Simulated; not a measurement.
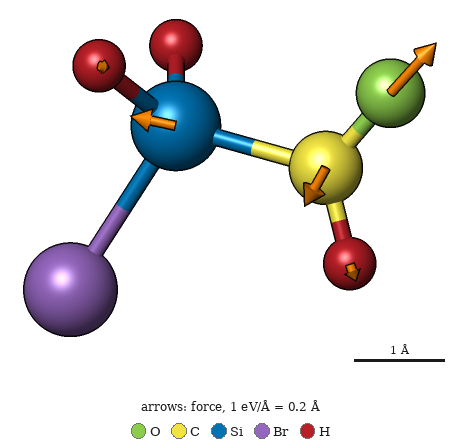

Starting geometry of CH3BrOSi (coarse preliminary run) with the computed forces as orange arrows. Style: ball-and-stick. Shown at a tilt.

The start comes from a force field.

Computed with RKS PBE-D4/def2-SVP. Settings: force threshold 0.03 eV/Å; at most 200 steps.

Is this structure relaxed? If not, where do the atoms go?

It isn't relaxed: the largest force vector, on the O atom, is 4.09 eV/Å. The final displacements follow the starting forces only in part (cosine between the two patterns 0.47). The energy falls by 23.8 kJ/mol in 4 accepted moves (5 points after the start). Largest force component: 3 eV/Å at the start, 0.019 eV/Å at the end. The line search rejected the trial step at point 2 of the run, counted from 0. The Si atom moves most after the best rigid fit: 0.10 Å. Largest moves by element: Si 0.10 Å, Br 0.10 Å, H 0.09 Å, O 0.06 Å, C 0.02 Å. Some distances before and after: C–Si 1.845 → 1.946 Å, H–Si 1.541 → 1.501 Å, C–O 1.177 → 1.216 Å, C–H 1.105 → 1.137 Å. Bond angles that change, for instance: Br–Si–H 103.0° → 109.8°, C–Si–H 114.5° → 108.1°, C–Si–H 112.9° → 108.1°.

The run behind this (7 atoms in its input) took 9 s on 2 threads of Arm Neoverse V2. The command was `dft run in.yaml --threads 2 --pin off --events-out ev --progress --plain --max-ram 4352MiB`. The host was shared with other jobs. The program was a development build.
